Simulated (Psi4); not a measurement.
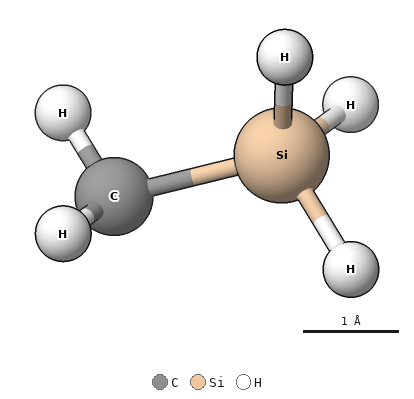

The structure (ball-and-stick view, seen at a tilt). Bond lengths as drawn: C–H 1.09 Å, C–Si 1.87 Å and H–Si 1.49 Å.

Single-point calculation of CH5Si

System: CH5Si, multiplicity 2.
Method: PBE0/def2-TZVP, UKS, dispersion D4 (Psi4 1.11).

## Input (ch5si.py)
```python
import psi4
from rdkit import Chem

psi4.set_memory(1600000000)
psi4.set_num_threads(1)
psi4.set_output_file('psi4.out', False)

rd = Chem.SDMolSupplier('ch5si.sdf', removeHs=False, sanitize=False)[0]
xyz = rd.GetConformer().GetPositions()
atoms = '\n'.join(f'{a.GetSymbol()} {x:.4f} {y:.4f} {z:.4f}' for a, (x, y, z) in zip(rd.GetAtoms(), xyz))
mol = psi4.geometry('0 2\n' + atoms + '\nsymmetry c1')

psi4.set_options({
    'basis': 'def2-TZVP',
    'reference': 'uks',
})

energy_value = psi4.energy('pbe0-d4')
print(f'total energy {energy_value:.8f} hartree = {energy_value * 27.211386:.5f} eV')
```

## File ch5si.sdf
```

     RDKit          3D

  7  6  0  0  0  0  0  0  0  0999 V2000
   -0.1815    0.2397   -0.9403 C   0  0  0  0  0  3  0  0  0  0  0  0
    0.1624   -0.2145    0.8415 Si  0  0  0  0  0  4  0  0  0  0  0  0
   -1.2405    0.1125   -1.1756 H   0  0  0  0  0  0  0  0  0  0  0  0
    0.0866    1.2807   -1.1339 H   0  0  0  0  0  0  0  0  0  0  0  0
   -0.6250    0.6462    1.7654 H   0  0  0  0  0  0  0  0  0  0  0  0
    1.6056   -0.0400    1.1599 H   0  0  0  0  0  0  0  0  0  0  0  0
   -0.2031   -1.6332    1.1028 H   0  0  0  0  0  0  0  0  0  0  0  0
  2  1  1  0
  3  1  1  0
  4  1  1  0
  5  2  1  0
  6  2  1  0
  7  2  1  0
M  RAD  1   1   2
M  END
$$$$
```

Run on 1 thread of AMD EPYC (Zen 3), 192 GiB of memory available, shared host.

Launched with:
```bash
python ch5si.py
```

## The program's output
```
Psi4 1.11 release

   => Loading Basis Set <=

    Name: DEF2-TZVP
    Role: ORBITAL
    Keyword: BASIS

   => PBE0-D4(BJ,EEQ)ATM: Empirical Dispersion <=

        a1 =       0.400856
        a2 =       5.029288
       alp =      16.000000
        s6 =       1.000000
        s8 =       1.200655
        s9 =       1.000000
        ga =       3.000000
        gc =       2.000000
        wf =       6.000000

         ---------------------------------------------------------
                                   SCF
                              UKS Reference
                        1 Threads,   1525 MiB Core
         ---------------------------------------------------------

  ==> Geometry <==

    Molecular point group: c1
    Full point group: C1

    Geometry (in Angstrom), charge = 0, multiplicity = 2:

       Center              X                  Y                   Z               Mass
    ------------   -----------------  -----------------  -----------------  -----------------
         C           -0.225619985034     0.300913391914    -1.251100953265    12.000000000000
         SI           0.118280014966    -0.153286608086     0.530699046735    27.976926534650
         H           -1.284619985034     0.173713391914    -1.486400953265     1.007825032230
         H            0.042480014966     1.341913391914    -1.444700953265     1.007825032230
         H           -0.669119985034     0.707413391914     1.454599046735     1.007825032230
         H            1.561480014966     0.021213391914     0.849099046735     1.007825032230
         H           -0.247219985034    -1.571986608086     0.791999046735     1.007825032230

  Running in c1 symmetry.

  Rotational constants: A =      2.14733  B =      0.39947  C =      0.38878 [cm^-1]
  Rotational constants: A =  64375.23619  B =  11975.68276  C =  11655.30106 [MHz]
  Nuclear repulsion =   55.863809892887424

  Charge       = 0
  Multiplicity = 2
  Electrons    = 25
  Nalpha       = 13
  Nbeta        = 12

  ==> Algorithm <==

  SCF Algorithm Type is DF.
  DIIS enabled.
  MOM disabled.
  Fractional occupation disabled.
  Guess Type is SAD.
  Energy threshold   = 1.00e-06
  Density threshold  = 1.00e-06
  Integral threshold = 1.00e-12

  ==> Primary Basis <==

  Basis Set: DEF2-TZVP
    Blend: DEF2-TZVP
    Number of shells: 44
    Number of basis functions: 98
    Number of Cartesian functions: 108
    Spherical Harmonics?: true
    Max angular momentum: 3

  ==> DFT Potential <==

   => LibXC <=

    Version 7.1.2

   => Composite Functional: PBE0-D4BJEEQATM <=

    PBE0-d4bjeeqatm Hyb-GGA Exchange-Correlation Functional

    Deriv               =              1
    GGA                 =           TRUE
    Meta                =          FALSE

    Exchange Hybrid     =           TRUE
    MP2 Hybrid          =          FALSE

   => Exchange Functionals <=

    0.7500   Perdew, Burke & Ernzerhof

   => Exact (HF) Exchange <=

    0.2500               HF

   => Correlation Functionals <=

    1.0000   Perdew, Burke & Ernzerhof

   => LibXC Density Thresholds  <==

    XC_HYB_GGA_XC_PBEH:  1.00E-15

   => Molecular Quadrature <=

    Radial Scheme          =       TREUTLER
    Pruning Scheme         =           NONE
    Nuclear Scheme         =       TREUTLER

    Blocking Scheme        =         OCTREE
    BS radius alpha        =              1
    Pruning alpha          =              1
    Radial Points          =             75
    Spherical Points       =            302
    Total Points           =         152563
    Total Blocks           =           1200
    Max Points             =            256
    Max Functions          =             98
    Weights Tolerance      =       1.00E-15

   => Loading Basis Set <=

    Name: (DEF2-TZVP AUX)
    Role: JKFIT
    Keyword: DF_BASIS_SCF

  ==> Integral Setup <==

  DFHelper Memory: AOs need 0.024 GiB; user supplied 0.738 GiB.
  SCF_SUBTYPE=INCORE selected. In-core MEM_DF algorithm will be used.
  Using in-core AOs.

  ==> MemDFJK: Density-Fitted J/K Matrices <==

    J tasked:                   Yes
    K tasked:                   Yes
    wK tasked:                   No
    Memory [MiB]:               755
    Algorithm:                 Core
    Schwarz Cutoff:           1E-12
    Mask sparsity (%):       0.1874
    Fitting Condition:        1E-10

   => Auxiliary Basis Set <=

  Basis Set: (DEF2-TZVP AUX)
    Blend: DEF2-UNIVERSAL-JKFIT
    Number of shells: 93
    Number of basis functions: 293
    Number of Cartesian functions: 344
    Spherical Harmonics?: true
    Max angular momentum: 4

  Cached 100.0% of DFT collocation blocks in 0.379 [GiB].

  Minimum eigenvalue in the overlap matrix is 1.6317702016E-03.
  Reciprocal condition number of the overlap matrix is 2.6145607451E-04.
    Using symmetric orthogonalization.

  ==> Pre-Iterations <==

  SCF Guess: Superposition of Atomic Densities via on-the-fly atomic UHF (no occupation information).

   -------------------------
    Irrep   Nso     Nmo
   -------------------------
     A         98      98
   -------------------------
    Total      98      98
   -------------------------

  ==> Iterations <==

                           Total Energy        Delta E     RMS |[F,P]|

   @DF-UKS iter SAD:  -329.80469211022250   -3.29805e+02   0.00000e+00
   @DF-UKS iter   1:  -330.20037367433224   -3.95682e-01   5.92131e-03 DIIS/ADIIS
   @DF-UKS iter   2:  -330.16299267427934    3.73810e-02   5.93902e-03 DIIS/ADIIS
   @DF-UKS iter   3:  -330.36927951367369   -2.06287e-01   6.97979e-04 DIIS/ADIIS
   @DF-UKS iter   4:  -330.37186309580198   -2.58358e-03   2.17747e-04 DIIS/ADIIS
   @DF-UKS iter   5:  -330.37211352018522   -2.50424e-04   3.83679e-05 DIIS
   @DF-UKS iter   6:  -330.37212883550058   -1.53153e-05   1.25509e-05 DIIS
   @DF-UKS iter   7:  -330.37213111548601   -2.27999e-06   3.13961e-06 DIIS
   @DF-UKS iter   8:  -330.37213128222976   -1.66744e-07   8.26402e-07 DIIS
  Energy and wave function converged.

  ==> Post-Iterations <==

   Electrons on quadrature grid:
      Nalpha   =   13.0000062872 ; deviation = 6.287e-06
      Nbeta    =   12.0000018459 ; deviation = 1.846e-06
      Ntotal   =   25.0000081330 ; deviation = 8.133e-06

   @Spin Contamination Metric:   4.401525475E-03
   @S^2 Expected:                7.500000000E-01
   @S^2 Observed:                7.544015255E-01
   @S   Expected:                5.000000000E-01
   @S   Observed:                5.000000000E-01

    Orbital Energies [Eh]
    ---------------------

    Alpha Occupied:

       1A    -66.237444     2A    -10.248688     3A     -5.320018
       4A     -3.653537     5A     -3.653487     6A     -3.653216
       7A     -0.720813     8A     -0.537144     9A     -0.438496
      10A     -0.377685    11A     -0.350982    12A     -0.347297
      13A     -0.280814

    Alpha Virtual:

      14A      0.025038    15A      0.055950    16A      0.064887
      17A      0.072941    18A      0.100031    19A      0.104673
      20A      0.171498    21A      0.187975    22A      0.203418
      23A      0.204596    24A      0.230120    25A      0.238970
      26A      0.252736    27A      0.306407    28A      0.325553
      29A      0.332923    30A      0.338120    31A      0.372052
      32A      0.445244    33A      0.464457    34A      0.487458
      35A      0.572285    36A      0.584892    37A      0.600632
      38A      0.747594    39A      0.750442    40A      0.853517
      41A      0.899521    42A      0.899824    43A      0.932689
      44A      1.003333    45A      1.019187    46A      1.037890
      47A      1.043139    48A      1.084751    49A      1.104350
      50A      1.124251    51A      1.152559    52A      1.274417
      53A      1.302621    54A      1.338041    55A      1.373824
      56A      1.391040    57A      1.417625    58A      1.562410
      59A      1.565516    60A      1.614395    61A      1.712661
      62A      1.862829    63A      1.874134    64A      1.889539
      65A      1.902879    66A      1.924124    67A      1.949818
      68A      1.998968    69A      2.020710    70A      2.088428
      71A      2.185258    72A      2.301467    73A      2.372861
      74A      2.399368    75A      2.410316    76A      2.422385
      77A      2.571979    78A      2.642241    79A      2.663266
      80A      2.839495    81A      2.844150    82A      2.885198
      83A      3.050138    84A      3.079352    85A      3.100979
      86A      3.202539    87A      3.250915    88A      3.326205
      89A      3.415895    90A      3.510342    91A      3.514266
      92A      4.190950    93A      4.270434    94A      6.200023
      95A      6.206484    96A      6.450112    97A     11.092599
      98A     21.955728

    Beta Occupied:

       1A    -66.237559     2A    -10.233372     3A     -5.320109
       4A     -3.653698     5A     -3.653561     6A     -3.653301
       7A     -0.683632     8A     -0.531662     9A     -0.428120
      10A     -0.361883    11A     -0.346263    12A     -0.340322

    Beta Virtual:

      13A     -0.097519    14A      0.029501    15A      0.057431
      16A      0.071027    17A      0.077709    18A      0.107247
      19A      0.109269    20A      0.175672    21A      0.189585
      22A      0.205975    23A      0.216693    24A      0.242747
      25A      0.261816    26A      0.276000    27A      0.317975
      28A      0.332689    29A      0.334961    30A      0.351033
      31A      0.385890    32A      0.448740    33A      0.477731
      34A      0.502013    35A      0.578744    36A      0.586826
      37A      0.608420    38A      0.767142    39A      0.772017
      40A      0.888604    41A      0.900156    42A      0.916606
      43A      0.940827    44A      1.009786    45A      1.024239
      46A      1.043398    47A      1.046194    48A      1.089440
      49A      1.113231    50A      1.128187    51A      1.160991
      52A      1.289213    53A      1.331380    54A      1.341534
      55A      1.377798    56A      1.392135    57A      1.455149
      58A      1.566733    59A      1.582761    60A      1.645074
      61A      1.732425    62A      1.866126    63A      1.878517
      64A      1.893576    65A      1.912145    66A      1.928073
      67A      1.959791    68A      2.018821    69A      2.022445
      70A      2.104363    71A      2.199251    72A      2.305187
      73A      2.377251    74A      2.406399    75A      2.418401
      76A      2.431481    77A      2.577659    78A      2.647857
      79A      2.688944    80A      2.845736    81A      2.846031
      82A      2.930476    83A      3.094037    84A      3.124789
      85A      3.168359    86A      3.257551    87A      3.283051
      88A      3.342135    89A      3.461990    90A      3.543257
      91A      3.551274    92A      4.208143    93A      4.293084
      94A      6.199913    95A      6.206467    96A      6.451614
      97A     11.093130    98A     21.973533

    Final Occupation by Irrep:
              A
    DOCC [    12 ]
    SOCC [     1 ]
    NA   [    13 ]
    NB   [    12 ]

  @DF-UKS Final Energy:  -330.37213128222976

   => Energetics <=

    Nuclear Repulsion Energy =             55.8638098928874243
    One-Electron Energy =                -566.1788908969567728
    Two-Electron Energy =                 201.1112314781651378
    DFT Exchange-Correlation Energy =     -21.1655649672433803
    Empirical Dispersion Energy =          -0.0027167890822327
    VV10 Nonlocal Energy =                  0.0000000000000000
    Total Energy =                       -330.3721312822297591

  UHF NO Occupations:
  HONO-2 :   11  A 1.9995843
  HONO-1 :   12  A 1.9988257
  HONO-0 :   13  A 1.0000000
  LUNO+0 :   14  A 0.0011743
  LUNO+1 :   15  A 0.0004157
  LUNO+2 :   16  A 0.0003507
  LUNO+3 :   17  A 0.0002558

Computation Completed

Properties will be evaluated at   0.000000,   0.000000,   0.000000 [a0]

Properties computed using the SCF density matrix

 Multipole Moments:

 ------------------------------------------------------------------------------------
     Multipole            Electronic (a.u.)      Nuclear  (a.u.)        Total (a.u.)
 ------------------------------------------------------------------------------------

 L = 1.  Multiply by 2.5417464519 to convert [e a0] to [Debye]
 Dipole X            :          0.3578312           -0.5570906           -0.1992594
 Dipole Y            :         -0.3977304            0.6268879            0.2291575
 Dipole Z            :         -0.2436521            0.1658729           -0.0777792
 Magnitude           :                                                    0.3134758

 ------------------------------------------------------------------------------------

	total time  =         13 seconds =       0.22 minutes
```

## Standard output
```
total energy -330.37213128 hartree = -8989.88359 eV
```

## Key numbers

- outcome: converged
- total energy: −330.372131 hartree
- dispersion energy: −0.002717 hartree
- basis functions: 98
- ⟨S²⟩: 0.754
- dipole moment: 0.80 D
- wall time: 15 s
- peak memory: 0.65 GiB
